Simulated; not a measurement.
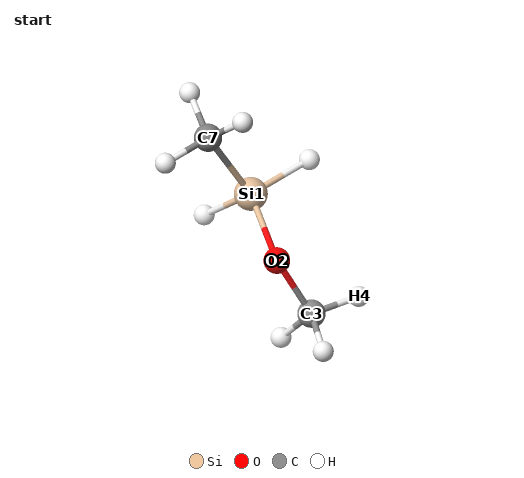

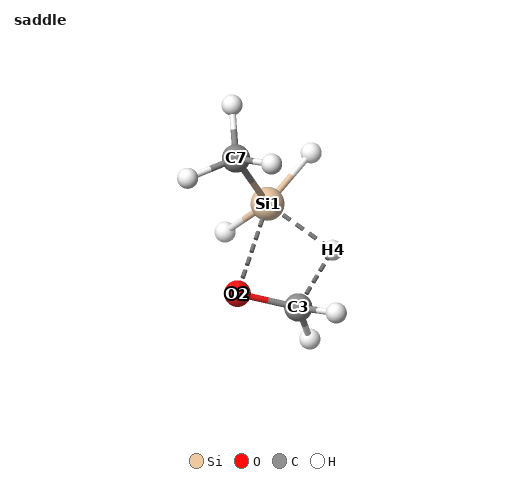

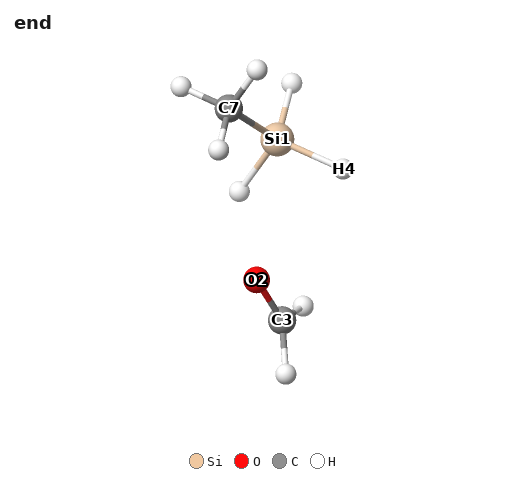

A saddle point and the two end points reached downhill from it. Broken sticks mark bonds that form or break. Charge 0, singlet. Geometries: PBE0-D4/def2-TZVP; all other levels are single points on them, and energies count from the start as drawn. Program: an electronic-structure code. In CBS estimates cores are frozen, and CCSD(T) − MP2 is taken in the smaller basis.

Which bonds form and which break from start to end?

Answer. Formed: Si1–H4; broken: Si1–O2, C3–H4. At the saddle point Si1···H4 is 1.60 Å, Si1···O2 is 2.16 Å, C3···H4 is 1.43 Å.

Give the electronic barrier and the reaction energy from start to end in kJ/mol (no zero-point energy) with CCSD(T)/CBS (MP2 limit from def2-TZVPP and def2-QZVPP plus CCSD(T) − MP2); ωB97X-V/def2-TZVPP; RHF-MP2 (frozen core)/def2-QZVPP; r2SCAN-D4/def2-TZVPP; PBE-D4/STO-3G; CAM-B3LYP-D4/def2-TZVPP; B2PLYP (frozen core)/def2-TZVPP; B3LYP-D4/6-31G.

```tsv
level	barrier	reaction energy
CCSD(T)/CBS (MP2 limit from def2-TZVPP and def2-QZVPP plus CCSD(T) − MP2)	332.5	+190.0
ωB97X-V/def2-TZVPP	330.9	+190.2
RHF-MP2 (frozen core)/def2-QZVPP	335.8	+197.8
r2SCAN-D4/def2-TZVPP	309.8	+193.7
PBE-D4/STO-3G	434.7	+178.8
CAM-B3LYP-D4/def2-TZVPP	338.1	+192.8
B2PLYP (frozen core)/def2-TZVPP	330.7	+183.3
B3LYP-D4/6-31G	343.3	+142.2
```

Cost: 21 of the runs behind this (inputs of 12 atoms) took 0.4 to 28 s of wall time each (median 3.7 s), on 4 threads of Arm Neoverse V1. Of these: PBE-D4/STO-3G (3 runs), 0.4 s each; CAM-B3LYP-D4/def2-TZVPP (3 runs), 2.4 to 2.9 s each; r2SCAN-D4/def2-TZVPP (3 runs), 3.6 to 4.3 s each; MP2/def2-QZVPP (3 runs), 22 to 28 s each. Each time covers all that its run computed. The hosts were shared, and the program was a development build.
